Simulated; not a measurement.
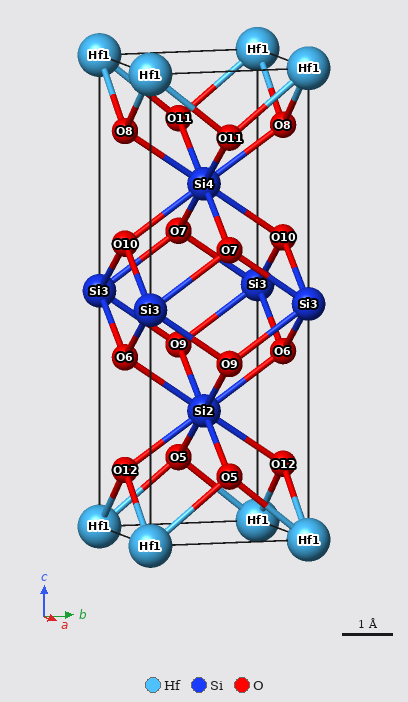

Figure 1. The input geometry (ball-and-stick view of the cell of the calculation, seen slightly off an axis; atoms are numbered from 1 in the order of the input).

# HfSi$_{3}$O$_{8}$: geometry relaxation

HfSi$_{3}$O$_{8}$ (P4/mmm, 12 atoms in the cell), set up with DFT, b3-lyp, plane waves, PAW.

The structure was made by a generator, so it may or may not be a known phase.

### The input
```yaml
crystal:
  lattice:
    - [3.3363963971, 0.0, 0.0]
    - [0.0, 3.3363963971, 0.0]
    - [0.0, 0.0, 9.5413915387]
  atoms:
    - { symbol: Hf, position: [0.0, 0.0, 0.0] }
    - { symbol: Si, position: [0.5, 0.5, 0.2590947594] }
    - { symbol: Si, position: [0.0, 0.0, 0.5] }
    - { symbol: Si, position: [0.5, 0.5, 0.7409052406] }
    - { symbol: O, position: [0.0, 0.5, 0.1404761686] }
    - { symbol: O, position: [0.5, 0.0, 0.3794041778] }
    - { symbol: O, position: [0.0, 0.5, 0.6205958222] }
    - { symbol: O, position: [0.5, 0.0, 0.8595238314] }
    - { symbol: O, position: [0.0, 0.5, 0.3794041778] }
    - { symbol: O, position: [0.5, 0.0, 0.6205958222] }
    - { symbol: O, position: [0.0, 0.5, 0.8595238314] }
    - { symbol: O, position: [0.5, 0.0, 0.1404761686] }
basis:
  ecutwfc: 420
kpoints:
  mp_grid: { grid: [10, 10, 4] }
hamiltonian:
  xc: b3-lyp
scf:
  occupations: { method: gaussian, width: 0.02 }
  max_iter: 80
output:
  forces: true
  eigenvalues: true
  stress: true
relax:
  adjacent_minimum: "off"
  f_tol: 0.01
  max_steps: 80
  cell: { stress_tol: 0.05 }
```

Machine: 1 thread of Intel Xeon @ 2.90GHz (Ice Lake), 192 GiB of memory available, shared host.

Run as:
```bash
dft run input.yaml --threads 1 --pin off --max-ram 2560MiB --backend cpu --events-out ev --progress --plain --runs-dir out
```

### Log
```
Error: YAML parse error: error: line 24 column 7: hamiltonian.xc: unknown variant `b3-lyp`, expected one of `lda`, `lda-pw`, `pw92`, `pbe`, `pbesol`, `rpbe`, `revpbe`, `blyp`, `pbe0`, `revpbe0`, `b3lyp`, `b3lyp5`, `hse06`, `wpbeh`, `hiss`, `lc_wpbe`, `cam_b3lyp`, `hf`, `r2scan`, `r2scanh`, `r2scan0`, `r2scan50`
  --> <input>:24:7
   |
22 |   mp_grid: { grid: [10, 10, 4] }
23 | hamiltonian:
24 |   xc: b3-lyp
   |       ^ hamiltonian.xc: unknown variant `b3-lyp`, expected one of `lda`, `lda-pw`, `pw92`, `pbe`, `pbesol`, `rpbe`, `revpbe`, `blyp`, `pbe0`, `revpbe0`, `b3lyp`, `b3lyp5`, `hse06`, `wpbeh`, `hiss`, `lc_wpbe`, `cam_b3lyp`, `hf`, `r2scan`, `r2scanh`, `r2scan0`, `r2scan50`
25 | scf:
26 |   occupations: { method: gaussian, width: 0.02 }
   |
```

### What the run reported

```tsv
quantity	value
outcome	refused by the program
space group (tolerance 0.01 Å)	P4/mmm (123)
```

### What went wrong

This input holds a deliberate fault: an unknown functional (`hamiltonian.xc`). The program refused the input: “YAML parse error: error: line 24 column 7: hamiltonian.xc: unknown variant `b3-lyp`, expected one of `lda`, `lda-pw`, `pw92`, `pbe`, `pbesol`, `rpbe`, `revpbe`, `blyp`, `pbe0`, `revpbe0`, `b3lyp`, `b3lyp5`, `hse06`, `wpbeh`, `hiss`, `lc_wpbe`, `cam_b3lyp`, `hf`, `r2scan`, `r2scanh`, `r2scan0`, `r2scan50` …”

Run time: the run behind this (12 atoms in its input) lasted 0.03 s of wall time on one thread of Intel Xeon Platinum 8375C (Ice Lake). The machine was shared, so the time is rough. The program was a development build.
